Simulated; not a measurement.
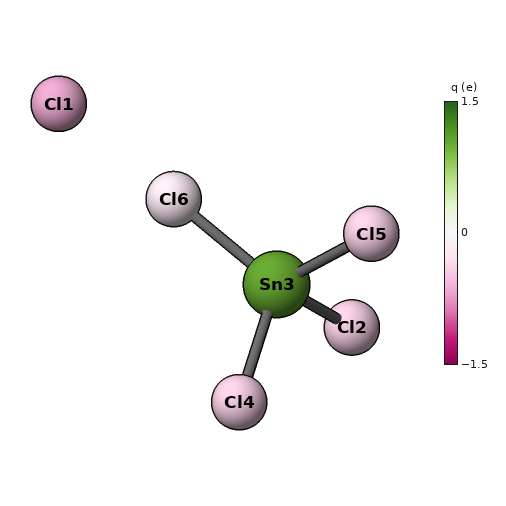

Atoms are coloured by their Mulliken charges. State: charge −1, singlet. The computed structure is the end point of a PBE0-D4/def2-TZVPD optimisation. Properties computed with RKS PBE0-D4/def2-TZVP, core potentials on Sn.

Which atom carries the highest charge (most positive or least negative)?

Sn3 (1.04 e).

And the lowest?

Cl1 (−0.65 e).

List the Mulliken charges.

```json
{"atom": "Cl1", "value (e)": "−0.65"}
{"atom": "Cl2", "value (e)": "−0.41"}
{"atom": "Sn3", "value (e)": "1.04"}
{"atom": "Cl4", "value (e)": "−0.41"}
{"atom": "Cl5", "value (e)": "−0.41"}
{"atom": "Cl6", "value (e)": "−0.17"}
```

Mulliken values depend strongly on the basis set and can even reverse the polarity of a bond.

Run time: the PBE0-D4/def2-TZVP vibrational analysis behind this (6 atoms in its input) needed 51 s of wall time on one NVIDIA H100 GPU, with 2 threads of AMD EPYC 7R13. The host and GPU were shared, and the program was a development build.
